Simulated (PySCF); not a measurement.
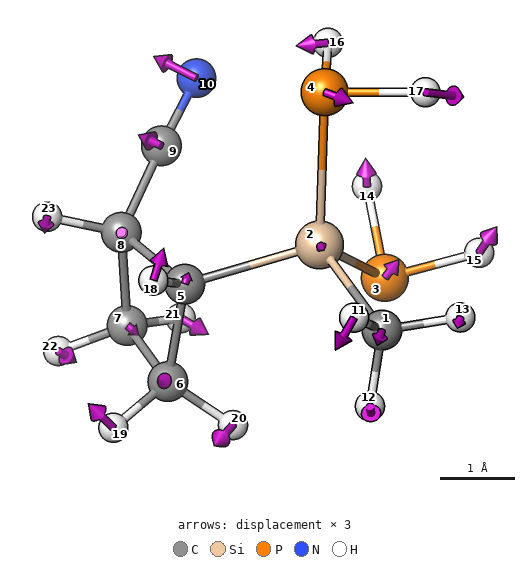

This is a relaxation of C6H13NP2Si. The starting structure is drawn; purple arrows show the displacements, 3 times their true length. The two geometries are superimposed by the best rigid fit.

A ball-and-stick model, seen at a tilt.

The start comes from GFN2-xTB.

All numbers below come from PySCF 2.14.0, density-fitted response routines, PBE0-D3(BJ)/def2-SVP geometry optimisation, gas phase. 

Describe the change and its energy.

The largest move after the best rigid fit is that of H17, 0.28 Å. By element the largest moves are H 0.28 Å, N 0.24 Å, P 0.15 Å, C 0.15 Å, Si 0.04 Å. Near-neighbour distances that change, for instance: P3–H15 1.385 → 1.429 Å, P3–H14 1.383 → 1.426 Å, C1–Si2 1.912 → 1.882 Å, C8–C9 1.429 → 1.453 Å. Among the angles between lasting bonds that change: P3–Si2–P4 121.4° → 117.8°, Si2–C5–H18 109.7° → 106.1°, Si2–C5–C8 115.5° → 118.9°. The energy falls by 4.97 kcal/mol in 8 geometry steps. Largest force component: 1.5 eV/Å at the start, 0.018 eV/Å at the end. The run took roughly 7 core-minutes on a shared host.
